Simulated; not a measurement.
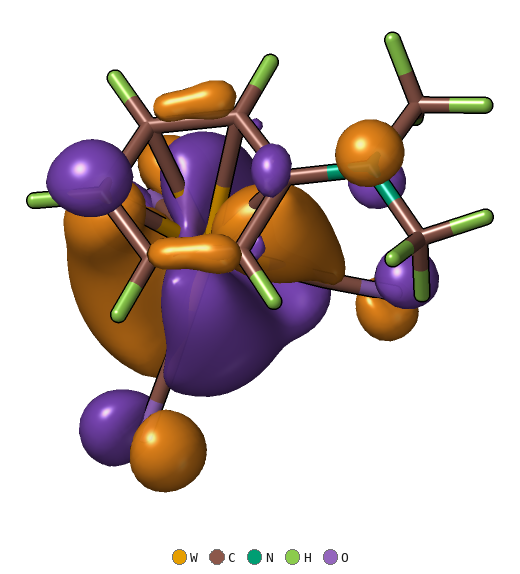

*C₁₁H₁₁NO₃W (W(C6H5NMe2)(CO)3). The HOMO at ±0.08 Å⁻³ᐟ² (orange and purple are the two phases), seen at a tilt.*

Geometry: PBE-D4/def2-SVP; core potentials replace the inner electrons of W.

Method: RKS PBE0-D4/def2-TZVP.

Input file:

```
crystal:
  periodic: [false, false, false]
  atoms:
    - {symbol: W, position_ang: [-0.695777, -0.871629, -1.105029]}
    - {symbol: C, position_ang: [0.176835, 0.259081, 0.946620]}
    - {symbol: N, position_ang: [1.063376, 1.301077, 1.069384]}
    - {symbol: C, position_ang: [2.490285, 1.043884, 0.943251]}
    - {symbol: C, position_ang: [0.599334, 2.656736, 0.811295]}
    - {symbol: C, position_ang: [0.631959, -1.112069, 0.887332]}
    - {symbol: C, position_ang: [-0.303516, -2.187095, 0.801796]}
    - {symbol: C, position_ang: [-1.710166, -1.951764, 0.779138]}
    - {symbol: C, position_ang: [-2.154911, -0.600313, 0.718413]}
    - {symbol: C, position_ang: [-1.239955, 0.494761, 0.806559]}
    - {symbol: H, position_ang: [2.823395, 0.279455, 1.672812]}
    - {symbol: H, position_ang: [2.771548, 0.706908, -0.080596]}
    - {symbol: H, position_ang: [3.043134, 1.974000, 1.166897]}
    - {symbol: H, position_ang: [1.435194, 3.360135, 0.975696]}
    - {symbol: H, position_ang: [-0.215978, 2.941346, 1.506802]}
    - {symbol: H, position_ang: [0.235826, 2.783711, -0.234039]}
    - {symbol: H, position_ang: [1.700555, -1.347103, 0.913507]}
    - {symbol: H, position_ang: [0.079333, -3.217152, 0.778300]}
    - {symbol: H, position_ang: [-2.422398, -2.785093, 0.728554]}
    - {symbol: H, position_ang: [-3.228452, -0.381800, 0.628907]}
    - {symbol: H, position_ang: [-1.637243, 1.514045, 0.775756]}
    - {symbol: C, position_ang: [0.495942, 0.357240, -2.097509]}
    - {symbol: O, position_ang: [1.245019, 1.134442, -2.563188]}
    - {symbol: C, position_ang: [-2.148167, -0.492322, -2.401188]}
    - {symbol: O, position_ang: [-3.042205, -0.265927, -3.124782]}
    - {symbol: C, position_ang: [-0.154806, -2.344654, -2.315066]}
    - {symbol: O, position_ang: [0.161849, -3.249868, -2.989622]}
basis:
  gaussian: {orbitals: def2-TZVP, fitting: {mean_field: def2-universal-jkfit}, initial_orbitals: start.molden}
hamiltonian: {xc: pbe0, dispersion: d4}
scf: {omitted_lower_state_checks: [starts]}
output: {orbitals: {seedname: orbitals}}
```

Command:

```sh
dft run in.yaml --threads 2 --pin off --events-out ev --progress --plain --max-ram 22528MiB --backend cuda --devices 0, --max-vram 18GiB
```

Where does this orbital lie, and at what energy?

Answer. Its weight (Hirshfeld) is mainly on W1 (about 45 %), C26 (about 10 %), C24 (about 10 %), O27 (about 10 %) and O25 (about 5 %). Its energy is −5.66 eV.

Time and hardware: the PBE0-D4/def2-TZVP single point behind this (27 atoms in its input) took 3.9 s (wall time) on one NVIDIA H100 GPU, with 2 threads of AMD EPYC 7R13. The host and GPU were shared, so the time is rough. The program was a development build.
